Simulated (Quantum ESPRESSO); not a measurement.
# Band gap under strain: alpha-Ga₂S₃ ferroelectric layer monolayer

Runs of an alpha-Ga₂S₃ ferroelectric layer monolayer, by RPBE in Quantum ESPRESSO; each point is a run of its own.

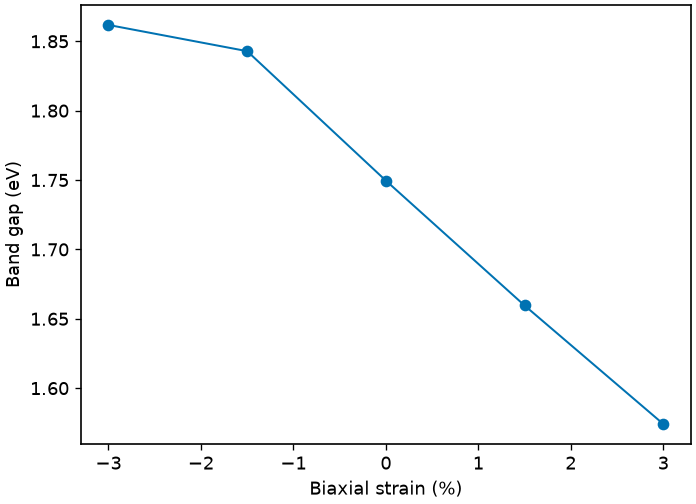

The gap is 1.75 eV in the starting cell, from which the strain counts, 1.86 eV at −3 % and 1.57 eV at +3 %. Among these cells the one at +1.5 % has the lowest energy, so the starting cell isn't quite the equilibrium of this functional. The gaps are taken between the mesh's k-points, so a finer mesh can make them a little smaller.

| Biaxial strain (%) | Band gap (eV) |
| --- | --- |
| −3 | 1.86 |
| −1.5 | 1.84 |
| 0 | 1.75 |
| 1.5 | 1.66 |
| 3 | 1.57 |

Values given without a source come from calculations.

Run time: 7 min on 2 MPI ranks of Intel Xeon 6975P-C (Granite Rapids), shared host (Quantum ESPRESSO, whole script of 5 runs, RPBE, Ga2S3, k-mesh 12×12×1, cutoff 40 Ry).

[This study's Quantum ESPRESSO runs used version 7.5.]
